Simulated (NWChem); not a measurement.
WClOF3: energy and gradient calculation

WClOF3, computed with PBE/def2-TZVP, RKS, core potentials def2-TZVP (NWChem 7.3.0).

The geometry comes from this level: PBE0-D4/def2-TZVP.

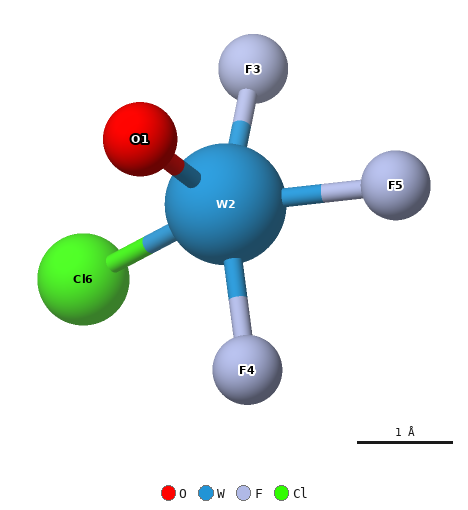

Figure 1. The input geometry (ball-and-stick view, seen at a tilt; atoms are numbered from 1 in the order of the input). Sticks mark near contacts. Bond lengths as drawn: Cl–W 2.27 Å, F–W 1.85 Å and O–W 1.67 Å.

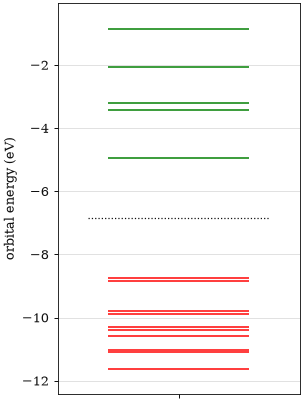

Figure 2. Orbital energies near the frontier; the dotted line parts filled from empty levels, and levels within 0.02 eV of each other stand side by side. Highest filled −8.74 eV, lowest empty −4.95 eV, 3.79 eV apart.

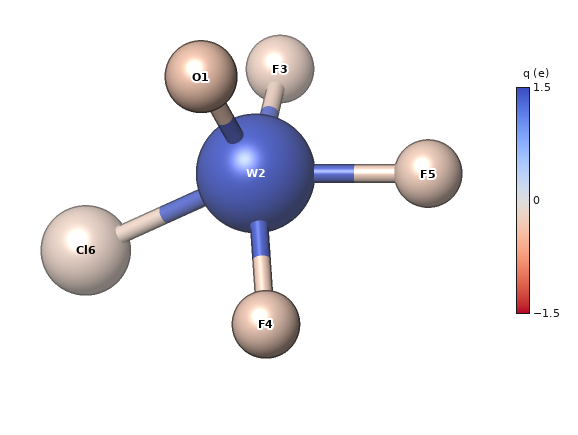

Figure 3. Mulliken charges, as the colour of each atom (ball-and-stick view, seen at a tilt; atoms are numbered from 1 in the order of the input). By element: O −0.33, W +1.42, F −0.29 and Cl −0.23 e.

The input that produced these results follows, with the program's output.

## The input
```python
from ase import Atoms
from ase.calculators.nwchem import NWChem

atoms = Atoms(['O', 'W', 'F', 'F', 'F', 'Cl'], positions=[
    [-0.310300, -1.609200, 0.574400],
    [0.026800, -0.087600, -0.025500],
    [1.563800, 0.388200, 0.888900],
    [-1.292900, 0.158600, -1.299200],
    [1.156400, -0.289700, -1.479000],
    [-1.101600, 1.375800, 1.294100],
])

calc = NWChem(
    label='run',
    theory='dft',
    memory='2200 mb',
    basis='def2-TZVP',
    basispar='spherical bse',
    dft={'xc': 'xpbe96 cpbe96', 'mult': '1', 'grid': 'fine', 'convergence': 'energy 1e-08', 'iterations': '100', 'mulliken': None},
    **{'ecp bse': {'W library': 'def2-TZVP'}},
)
atoms.calc = calc

forces = atoms.get_forces()
e = atoms.get_potential_energy()
print(f"E = {e:.6f} eV")
print("forces (eV/A):")
for s, f in zip(atoms.symbols, forces):
    print(f"{s:2s} {f[0]:10.5f} {f[1]:10.5f} {f[2]:10.5f}")
print("dipole (e A):", atoms.get_dipole_moment().round(4))
```

## File run.nwi
```
title "run"

permanent_dir run

scratch_dir run

start run

geometry units angstrom nocenter noautosym noautoz
  O  -3.1030000000000002e-01 -1.6092000000000000e+00 5.7440000000000002e-01
  W  2.6800000000000001e-02 -8.7599999999999997e-02 -2.5499999999999998e-02
  F  1.5638000000000001e+00 3.8819999999999999e-01 8.8890000000000002e-01
  F  -1.2928999999999999e+00 1.5859999999999999e-01 -1.2991999999999999e+00
  F  1.1564000000000001e+00 -2.8970000000000001e-01 -1.4790000000000001e+00
  Cl -1.1015999999999999e+00 1.3757999999999999e+00 1.2941000000000000e+00
end

memory 2200 mb

basis spherical bse noprint
   * library def2-TZVP
end

dft
  xc xpbe96 cpbe96
  mult 1
  grid fine
  convergence energy 1e-08
  iterations 100
  mulliken
end
ecp bse
  W library def2-TZVP
end

task dft gradient
```

Run as:
```bash
export ASE_NWCHEM_COMMAND="nwchem PREFIX.nwi > PREFIX.nwo"
python run.py
```

## Output
```
E = -24545.260899 eV
forces (eV/A):
O    -0.32931   -1.51685    0.58863
W    -0.00041    1.09256   -0.10922
F     0.64915    0.18106    0.39564
F    -0.56647    0.08351   -0.53592
F     0.46902   -0.11004   -0.60087
Cl   -0.22204    0.26971    0.26179
dipole (e A): [-0.0369  0.1347  0.0338]
```

## Summary

- outcome: converged
- total energy: −902.021708 hartree
- basis functions: 201
- largest force: 1.660 eV/Å
- HOMO: −8.74 eV
- LUMO: −4.95 eV
- dipole moment: 0.69 D
- hardware: 1 thread of Intel Xeon (Granite Rapids), 16 GiB of memory available, shared host
- wall time: 2.2 min
- peak memory: 0.16 GiB
